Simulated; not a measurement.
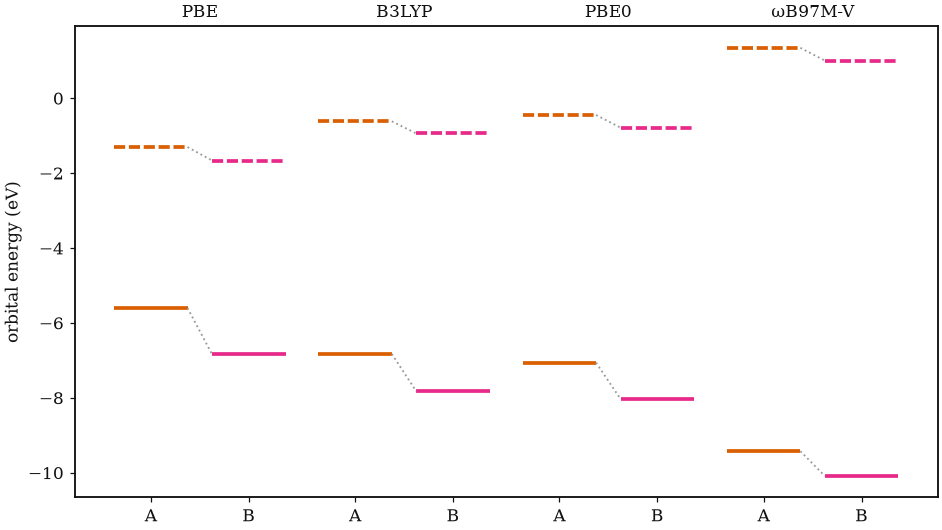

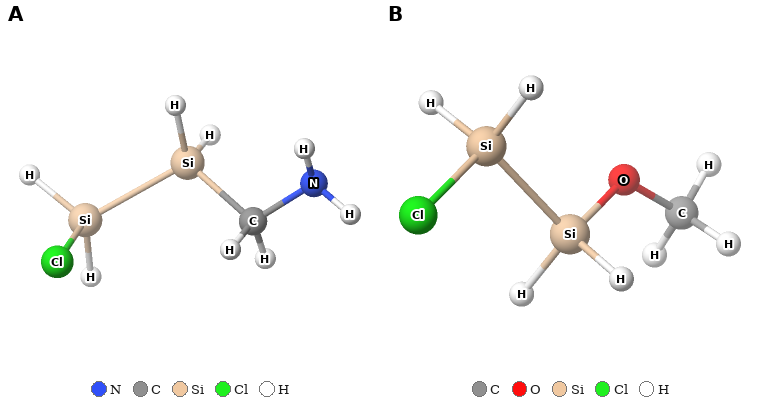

One change: A, CH₈ClNSi₂ (SMILES NC[SiH2][SiH2]Cl), becomes B, CH₇ClOSi₂ (SMILES CO[SiH2][SiH2]Cl). CH₄N (bound through C) on Si is replaced by CH₃O (bound through O). HOMO (solid) and LUMO (dashed) computed in def2-TZVPP at PBE0-D4/def2-TZVP geometries, both minima by their frequencies, gas phase. Empty levels above zero depend strongly on the basis.

Q: What does the change do to HOMO and LUMO?

A: PBE: the HOMO falls by 1.24 eV, the LUMO falls by 0.36 eV, and the separation goes from 4.30 to 5.17 eV. B3LYP: the HOMO falls by 1.00 eV, the LUMO falls by 0.33 eV, and the separation goes from 6.21 to 6.89 eV. PBE0: the HOMO falls by 0.97 eV, the LUMO falls by 0.34 eV, and the separation goes from 6.61 to 7.25 eV. ωB97M-V: the HOMO falls by 0.66 eV, the LUMO falls by 0.34 eV, and the separation goes from 10.77 to 11.09 eV.

Q: Do the functionals agree on the effect?

A: They agree on the direction for both levels; the HOMO shift lies between −1.24 and −0.66 eV and the LUMO shift between −0.36 and −0.33 eV, while the separations themselves differ by up to 6.5 eV between functionals.

Note: one conformer of each flexible molecule.
